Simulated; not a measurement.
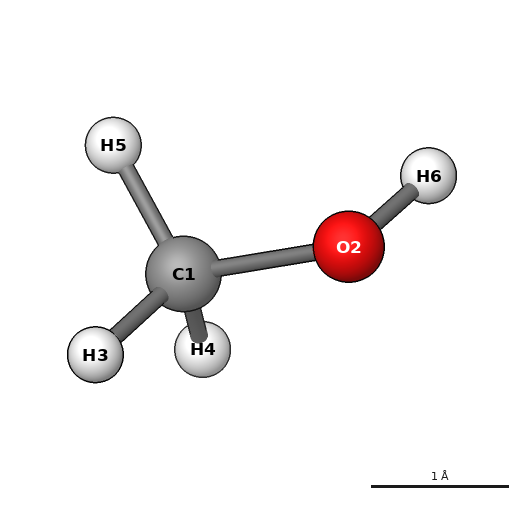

Orthographic view with a scale bar. Computed geometry: PBE0-D4/def2-TZVP optimisation. No frequency run is at hand to confirm it as a minimum.

Give an XYZ file in the frame of the picture: x to the right, y up, z towards the viewer, origin at the mean of the atomic positions.

```xyz
6
CH4O
C   -0.33  -0.12  -0.05
O    0.88   0.08   0.64
H   -0.98  -0.71   0.60
H   -0.19  -0.67  -0.99
H   -0.85   0.82  -0.28
H    1.46   0.60   0.08
```

Cost: the PBE0-D4/def2-TZVP relaxation behind this (6 atoms in its input) took 2.6 s on 4 threads of Arm Neoverse V1. The host was shared with other jobs. The program was a development build.
